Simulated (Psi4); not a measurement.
# Excited-state calculation of AlH3S (charge −1) (part 1 of 2)

AlH3S, charge −1, multiplicity 2, computed with TDHF/cc-pVTZ, UHF (Psi4 1.11).

The geometry is that of the parent species in another charge or spin state. The geometry comes from this level: PBE0-D4/def2-TZVP.

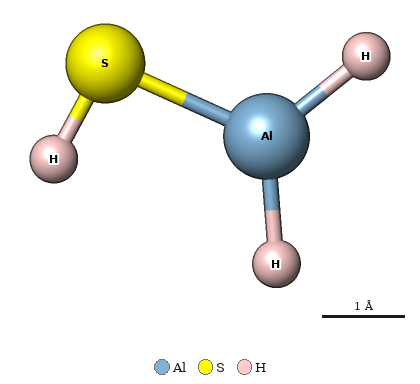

**Figure 1.** The structure (ball-and-stick view, seen on its broad side). Sticks mark near contacts. Bond lengths as drawn: Al–H 1.58 Å, Al–S 2.18 Å and H–S 1.34 Å.

Key numbers:

| quantity | value |
| --- | --- |
| outcome | converged |
| total energy | −641.225601 hartree |
| basis functions | 110 |
| ⟨S²⟩ | 0.767 |
| lowest excitation | 1.77 eV |
| hardware | 1 thread of Intel Xeon (Granite Rapids), 64 GiB of memory available, shared host |
| wall time | 9 s |
| peak memory | 0.31 GiB |

Remarks:

The record of the run, not the program, notes: unbound anion.

Input (job.in):
```
memory 1600 MB

molecule system {
  -1 2
  Al    -0.616100    -0.064200    -0.181700
  S      1.129100    -0.343100     1.096600
  H     -1.981700    -0.650100     0.351100
  H     -0.441100     0.696000    -1.556400
  H      1.959700     0.287800     0.249000
  units angstrom
  symmetry c1
  no_reorient
  no_com
}

set globals {
  basis        cc-pVTZ
  reference    uhf
  tdscf_states 10
  tdscf_tda    false
}

E, wfn = energy('td-hf', return_wfn=True)
```

Command:
```bash
psi4 job.in job.out -n 1
```

Output:
```
Psi4 1.11 release

   => Loading Basis Set <=

    Name: CC-PVTZ
    Role: ORBITAL
    Keyword: BASIS

         ---------------------------------------------------------
                                   SCF
                              UHF Reference
                        1 Threads,   1525 MiB Core
         ---------------------------------------------------------

  ==> Geometry <==

    Molecular point group: c1
    Full point group: C1

    Geometry (in Angstrom), charge = -1, multiplicity = 2:

       Center              X                  Y                   Z               Mass
    ------------   -----------------  -----------------  -----------------  -----------------
         AL          -0.616100000000    -0.064200000000    -0.181700000000    26.981538530000
         S            1.129100000000    -0.343100000000     1.096600000000    31.972071174400
         H           -1.981700000000    -0.650100000000     0.351100000000     1.007825032230
         H           -0.441100000000     0.696000000000    -1.556400000000     1.007825032230
         H            1.959700000000     0.287800000000     0.249000000000     1.007825032230

  Running in c1 symmetry.

  Rotational constants: A =      1.92843  B =      0.17355  C =      0.15925 [cm^-1]
  Rotational constants: A =  57812.74778  B =   5202.88241  C =   4774.30832 [MHz]
  Nuclear repulsion =   73.814899731463512

  Charge       = -1
  Multiplicity = 2
  Electrons    = 33
  Nalpha       = 17
  Nbeta        = 16

  ==> Algorithm <==

  SCF Algorithm Type is DF.
  DIIS enabled.
  MOM disabled.
  Fractional occupation disabled.
  Guess Type is SAD.
  Energy threshold   = 1.00e-06
  Density threshold  = 1.00e-06
  Integral threshold = 1.00e-12

  ==> Primary Basis <==

  Basis Set: CC-PVTZ
    Blend: CC-PVTZ
    Number of shells: 42
    Number of basis functions: 110
    Number of Cartesian functions: 123
    Spherical Harmonics?: true
    Max angular momentum: 3

   => Loading Basis Set <=

    Name: (CC-PVTZ AUX)
    Role: JKFIT
    Keyword: DF_BASIS_SCF

  ==> Integral Setup <==

  DFHelper Memory: AOs need 0.033 GiB; user supplied 1.118 GiB.
  SCF_SUBTYPE=INCORE selected. In-core MEM_DF algorithm will be used.
  Using in-core AOs.

  ==> MemDFJK: Density-Fitted J/K Matrices <==

    J tasked:                   Yes
    K tasked:                   Yes
    wK tasked:                   No
    Memory [MiB]:              1144
    Algorithm:                 Core
    Schwarz Cutoff:           1E-12
    Mask sparsity (%):       0.9421
    Fitting Condition:        1E-10

   => Auxiliary Basis Set <=

  Basis Set: (CC-PVTZ AUX)
    Blend: CC-PVTZ-JKFIT
    Number of shells: 104
    Number of basis functions: 332
    Number of Cartesian functions: 395
    Spherical Harmonics?: true
    Max angular momentum: 4

  Minimum eigenvalue in the overlap matrix is 3.2456050878E-03.
  Reciprocal condition number of the overlap matrix is 6.5122431381E-04.
    Using symmetric orthogonalization.

  ==> Pre-Iterations <==

  SCF Guess: Superposition of Atomic Densities via on-the-fly atomic UHF (no occupation information).

   -------------------------
    Irrep   Nso     Nmo
   -------------------------
     A        110     110
   -------------------------
    Total     110     110
   -------------------------

  ==> Iterations <==

                           Total Energy        Delta E     RMS |[F,P]|

   @DF-UHF iter SAD:  -640.62780131115949   -6.40628e+02   0.00000e+00
   @DF-UHF iter   1:  -641.16884333568032   -5.41042e-01   2.46092e-03 ADIIS/DIIS
   @DF-UHF iter   2:  -641.21810106096336   -4.92577e-02   9.41798e-04 ADIIS/DIIS
   @DF-UHF iter   3:  -641.22438318749403   -6.28213e-03   2.09209e-04 ADIIS/DIIS
   @DF-UHF iter   4:  -641.22542847205534   -1.04528e-03   7.17458e-05 DIIS
   @DF-UHF iter   5:  -641.22556997952461   -1.41507e-04   2.94143e-05 DIIS
   @DF-UHF iter   6:  -641.22559314112311   -2.31616e-05   1.44640e-05 DIIS
   @DF-UHF iter   7:  -641.22560029704971   -7.15593e-06   4.82345e-06 DIIS
   @DF-UHF iter   8:  -641.22560115078909   -8.53739e-07   1.49631e-06 DIIS
   @DF-UHF iter   9:  -641.22560122499704   -7.42079e-08   5.44913e-07 DIIS
  Energy and wave function converged.

  ==> Post-Iterations <==

   @Spin Contamination Metric:   1.701541480E-02
   @S^2 Expected:                7.500000000E-01
   @S^2 Observed:                7.670154148E-01
   @S   Expected:                5.000000000E-01
   @S   Observed:                5.000000000E-01

    Orbital Energies [Eh]
    ---------------------

    Alpha Occupied:

       1A    -91.751305     2A    -58.253767     3A     -8.756959
       4A     -6.438413     5A     -6.437846     6A     -6.436939
       7A     -4.671387     8A     -2.990462     9A     -2.984940
      10A     -2.984079    11A     -0.768058    12A     -0.383551
      13A     -0.341579    14A     -0.233813    15A     -0.221744
      16A     -0.214014    17A      0.016197

    Alpha Virtual:

      18A      0.266362    19A      0.286013    20A      0.317664
      21A      0.320695    22A      0.408080    23A      0.418602
      24A      0.442204    25A      0.460471    26A      0.466782
      27A      0.469129    28A      0.486967    29A      0.514205
      30A      0.565281    31A      0.617045    32A      0.630267
      33A      0.682671    34A      0.696389    35A      0.726780
      36A      0.788569    37A      0.797952    38A      0.846908
      39A      0.854008    40A      0.861715    41A      1.027499
      42A      1.029218    43A      1.050962    44A      1.079444
      45A      1.109148    46A      1.130494    47A      1.130877
      48A      1.150627    49A      1.202374    50A      1.228918
      51A      1.240431    52A      1.291188    53A      1.341513
      54A      1.356038    55A      1.358059    56A      1.408111
      57A      1.497691    58A      1.507291    59A      1.517474
      60A      1.620086    61A      1.746700    62A      1.804269
      63A      1.944298    64A      2.025488    65A      2.100665
      66A      2.103577    67A      2.136126    68A      2.186090
      69A      2.203451    70A      2.273952    71A      2.341453
      72A      2.352825    73A      2.409309    74A      2.424763
      75A      2.508362    76A      2.560885    77A      2.628302
      78A      2.635640    79A      2.701798    80A      2.838740
      81A      3.022315    82A      3.100885    83A      3.319220
      84A      3.352307    85A      3.575575    86A      3.744789
      87A      3.761172    88A      3.769942    89A      3.815250
      90A      3.833080    91A      3.900302    92A      3.934204
      93A      3.991537    94A      3.998191    95A      4.130662
      96A      4.149145    97A      4.232848    98A      4.265505
      99A      4.336540   100A      4.445258   101A      4.459477
     102A      4.469911   103A      4.477718   104A      4.492953
     105A      4.572647   106A      4.727074   107A      4.832495
     108A      4.975913   109A      5.092100   110A      6.035017

    Beta Occupied:

       1A    -91.750737     2A    -58.250815     3A     -8.756311
       4A     -6.438127     5A     -6.437159     6A     -6.434989
       7A     -4.667101     8A     -2.982803     9A     -2.981681
      10A     -2.977451    11A     -0.764034    12A     -0.373538
      13A     -0.330605    14A     -0.239217    15A     -0.231219
      16A     -0.196234

    Beta Virtual:

      17A      0.269618    18A      0.275833    19A      0.321851
      20A      0.326487    21A      0.336550    22A      0.420715
      23A      0.451792    24A      0.460539    25A      0.472535
      26A      0.476469    27A      0.498523    28A      0.521967
      29A      0.540401    30A      0.580412    31A      0.620826
      32A      0.640321    33A      0.685810    34A      0.704094
      35A      0.728093    36A      0.796716    37A      0.800341
      38A      0.854051    39A      0.861000    40A      0.878569
      41A      1.029262    42A      1.049289    43A      1.068164
      44A      1.085720    45A      1.124342    46A      1.136402
      47A      1.151283    48A      1.162177    49A      1.213681
      50A      1.231397    51A      1.251347    52A      1.297349
      53A      1.343051    54A      1.360736    55A      1.375983
      56A      1.410059    57A      1.505313    58A      1.516927
      59A      1.518847    60A      1.621728    61A      1.747964
      62A      1.804758    63A      1.942030    64A      2.027538
      65A      2.102265    66A      2.104997    67A      2.137154
      68A      2.187834    69A      2.206524    70A      2.275407
      71A      2.343215    72A      2.356630    73A      2.410196
      74A      2.432136    75A      2.517473    76A      2.562445
      77A      2.631367    78A      2.636819    79A      2.713315
      80A      2.840279    81A      3.022909    82A      3.100876
      83A      3.315769    84A      3.347710    85A      3.576534
      86A      3.743497    87A      3.760717    88A      3.769632
      89A      3.813763    90A      3.831113    91A      3.897247
      92A      3.932354    93A      3.990820    94A      3.996645
      95A      4.126479    96A      4.149279    97A      4.229009
      98A      4.260904    99A      4.334481   100A      4.441720
     101A      4.458299   102A      4.467252   103A      4.476136
     104A      4.489910   105A      4.570872   106A      4.723452
     107A      4.832901   108A      4.971955   109A      5.088658
     110A      6.035777

    Final Occupation by Irrep:
              A
    DOCC [    16 ]
    SOCC [     1 ]
    NA   [    17 ]
    NB   [    16 ]

  @DF-UHF Final Energy:  -641.22560122499704

   => Energetics <=

    Nuclear Repulsion Energy =             73.8148997314635125
    One-Electron Energy =               -1042.4162071302525874
    Two-Electron Energy =                 327.3757061737919685
    Total Energy =                       -641.2256012249971491

  UHF NO Occupations:
  HONO-2 :   15  A 1.9989203
  HONO-1 :   16  A 1.9931528
  HONO-0 :   17  A 1.0000000
  LUNO+0 :   18  A 0.0068472
  LUNO+1 :   19  A 0.0010797
  LUNO+2 :   20  A 0.0003795
  LUNO+3 :   21  A 0.0001939

Computation Completed

Properties will be evaluated at   0.000000,   0.000000,   0.000000 [a0]

Properties computed using the SCF density matrix

 Multipole Moments:

 ------------------------------------------------------------------------------------
     Multipole            Electronic (a.u.)      Nuclear  (a.u.)        Total (a.u.)
 ------------------------------------------------------------------------------------

 L = 1.  Multiply by 2.5417464519 to convert [e a0] to [Debye]
 Dipole X            :        -17.2769948           18.1285207            0.8515259
 Dipole Y            :         11.6370271          -11.3204044            0.3166228
 Dipole Z            :        -27.0488468           26.8855115           -0.1633353
 Magnitude           :                                                    0.9230518

 ------------------------------------------------------------------------------------

	total time  =          2 seconds =       0.03 minutes
```
